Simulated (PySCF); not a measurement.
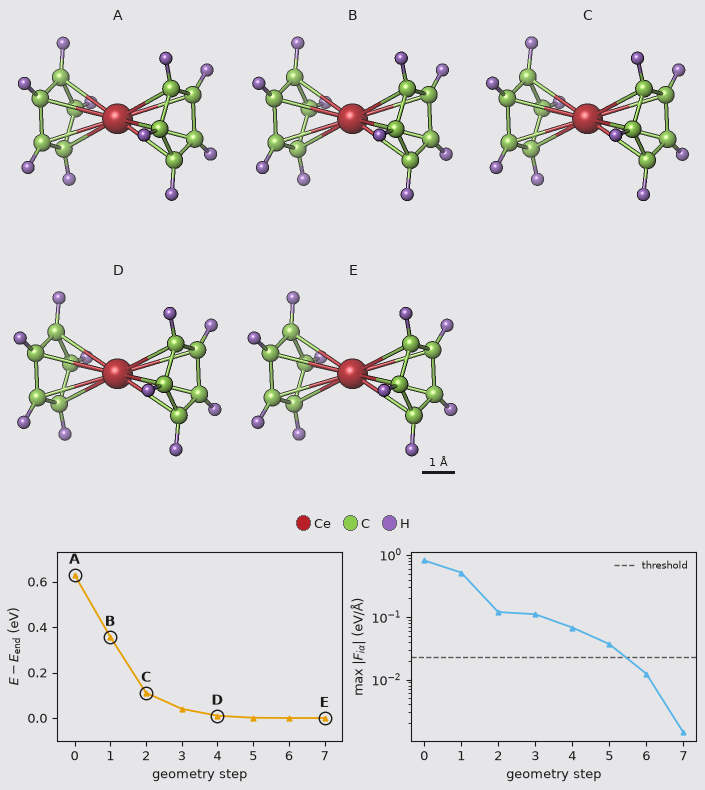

Frames of a relaxation of C$_{10}$H$_{10}$Ce (charge +2), marked on the history of the run. Style: ball-and-stick. Shown from a free direction.

Level of theory: RKS B3LYP, Ce lcecp-2-SVP with ECP46, C def2-SVP, H def2-SVP; non-relativistic Hamiltonian with scalar-relativistic core potentials; density fitting in PySCF.

The input:
```
mol = gto.M(atom='''
Ce    -0.00000    -0.00000    -0.00000
C      0.00000     1.21000     2.21900
C     -1.15078     0.37391     2.21900
C     -0.71122    -0.97891     2.21900
C      0.71122    -0.97891     2.21900
C      1.15078     0.37391     2.21900
H      0.00000     2.29997     2.26900
H     -2.18740     0.71073     2.26900
H     -1.35189    -1.86071     2.26900
H      1.35189    -1.86072     2.26900
H      2.18740     0.71073     2.26900
C     -0.00000    -1.21000    -2.21900
C     -1.15078    -0.37391    -2.21900
C     -0.71122     0.97891    -2.21900
C      0.71122     0.97891    -2.21900
C      1.15078    -0.37391    -2.21900
H     -0.00000    -2.29997    -2.26900
H     -2.18740    -0.71073    -2.26900
H     -1.35189     1.86072    -2.26900
H      1.35189     1.86071    -2.26900
H      2.18740    -0.71073    -2.26900''',
    basis={'Ce': 'lcecp-2-SVP', 'C': 'def2-SVP', 'H': 'def2-SVP'},
    ecp={'Ce': 'lcecp-2-SVP'},
    charge=2, spin=0)
mf = dft.RKS(mol, xc='B3LYP')
mf.grids.atom_grid = (50, 194)  # f atoms: at least (60, 302), unpruned
mf = mf.density_fit()  # Ce AutoAux, C def2-universal-JKFIT, H def2-universal-JKFIT
mf.conv_tol = 1e-08; mf.max_cycle = 55
mf.kernel(dm0)
# quasi-Newton relaxation in Cartesian coordinates to a largest gradient under 0.00045 Eh/bohr, steps kept in the point group
```

Command:
```bash
OMP_NUM_THREADS=4 python run.py
```

Describe the path.

The largest moves after the best rigid fit, 0.19 Å, are those of 10 atoms (H7, H8, H9, H10 and others). Largest moves by element: H 0.19 Å, C 0.17 Å. Ce stays in place. Near-neighbour distances that change, for instance: Ce1–C12 2.527 → 2.684 Å. After 7 geometry steps the energy has fallen by 0.630 eV. The largest force component goes from 0.81 to 0.0014 eV/Å. Cost: 2.6 min on 4 threads of Intel(R) Xeon(R) Platinum 8488C (Sapphire Rapids) (shared host), peak memory 3.3 GiB. From step 0 to 1: C atoms move most (0.04 Å), energy −0.273 eV. From step 1 to 2: C atoms move most (0.07 Å), energy −0.246 eV. From step 2 to 4: H atoms move most (0.09 Å), energy −0.101 eV. From step 4 to 7: H atoms move most (0.03 Å), energy −0.010 eV.

```json
{"step": "0", "E − E(0), eV": "0.0000", "largest force component, eV/Å": "0.8095"}
{"step": "1", "E − E(0), eV": "-0.2735", "largest force component, eV/Å": "0.5185"}
{"step": "2", "E − E(0), eV": "-0.5194", "largest force component, eV/Å": "0.1209"}
{"step": "3", "E − E(0), eV": "-0.5897", "largest force component, eV/Å": "0.1115"}
{"step": "4", "E − E(0), eV": "-0.6203", "largest force component, eV/Å": "0.0683"}
{"step": "5", "E − E(0), eV": "-0.6292", "largest force component, eV/Å": "0.0371"}
{"step": "6", "E − E(0), eV": "-0.6304", "largest force component, eV/Å": "0.0124"}
{"step": "7", "E − E(0), eV": "-0.6305", "largest force component, eV/Å": "0.0014"}
```
